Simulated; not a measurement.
# Relaxation around P on the Br site in KBr

P on the Br site in KBr, a crystal with space group Fm3̄m: charge state −2, in a supercell of 64 atoms. The atoms were relaxed with PBE.

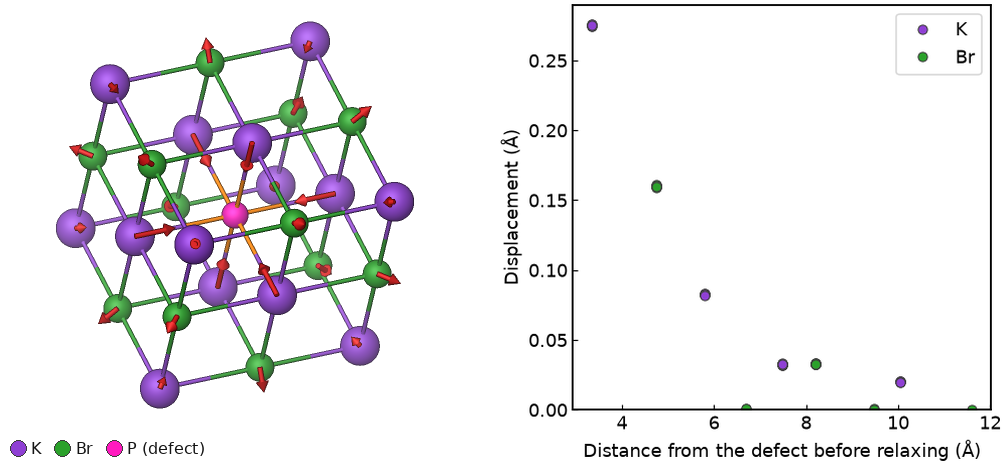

Left: the surroundings of the defect before relaxing, with arrows 5 times as long as the displacements. Right: how far each other atom moves.

The nearest neighbours of the P atom are six K. Their distance from it shrinks from 3.35 to 3.08 Å on average. The largest displacement of another atom is 0.28 Å; beyond 6.7 Å, half the shortest distance between a defect and its periodic image, no atom moves by more than 0.04 Å.

Measured cost: 1.7 min on 4 threads of Arm Neoverse V2, shared host (relaxation of atoms, PBE, K32PBr31, 64 atoms, charge -2, k-mesh 1×1×1, cutoff 420 eV).
